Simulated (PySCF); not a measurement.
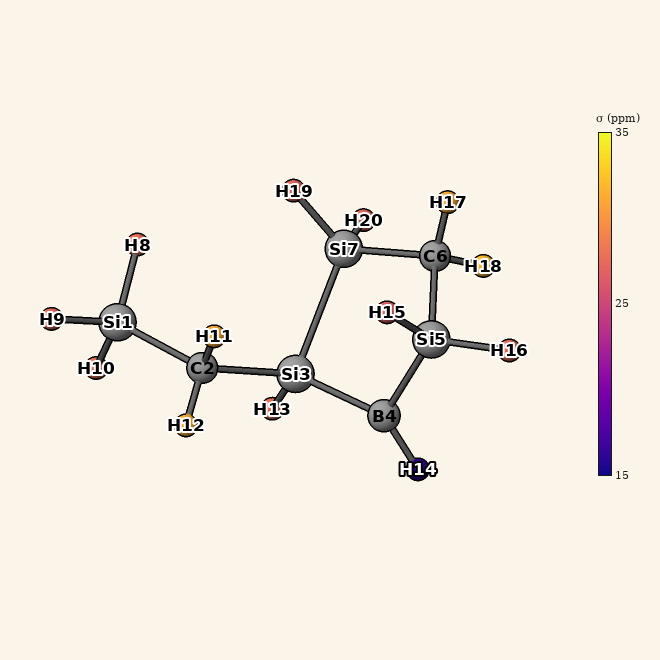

Atoms are coloured by their isotropic NMR shieldings (H only, the others grey). The geometry was computed by an optimisation with GFN2-xTB. No frequency run is at hand to confirm it as a minimum. Method: GIAO PBE0/pcSseg-1 NMR shielding, non-relativistic, gas phase (PySCF 2.14.0).

Q: Which H atom is the most shielded (lowest chemical shift)?

A: H18 (31.94 ppm).

Q: Which H atom is the least shielded (highest chemical shift)?

A: H14 (16.35 ppm).

Q: How wide is the range of H shifts?

A: 15.59 ppm.

Give the isotropic NMR shieldings of the H atoms atom by atom.

```json
{"atom": "H8", "σ (ppm)": "27.76"}
{"atom": "H9", "σ (ppm)": "27.51"}
{"atom": "H10", "σ (ppm)": "27.83"}
{"atom": "H11", "σ (ppm)": "31.41"}
{"atom": "H12", "σ (ppm)": "31.62"}
{"atom": "H13", "σ (ppm)": "27.78"}
{"atom": "H14", "σ (ppm)": "16.35"}
{"atom": "H15", "σ (ppm)": "26.87"}
{"atom": "H16", "σ (ppm)": "27.48"}
{"atom": "H17", "σ (ppm)": "31.27"}
{"atom": "H18", "σ (ppm)": "31.94"}
{"atom": "H19", "σ (ppm)": "27.33"}
{"atom": "H20", "σ (ppm)": "27.37"}
```

The geometry is semi-empirical. Around B, Si such bond lengths and angles can be off by a tenth of an ångström or more and by several degrees, and values that hang on the shape move with them.

The PBE0/pcSseg-1 NMR shielding run behind this (20 atoms in its input) needed 2.8 min of wall time on one thread of Intel Xeon at 2.5 GHz, with a peak memory of 1 GiB. The host was shared with other jobs.
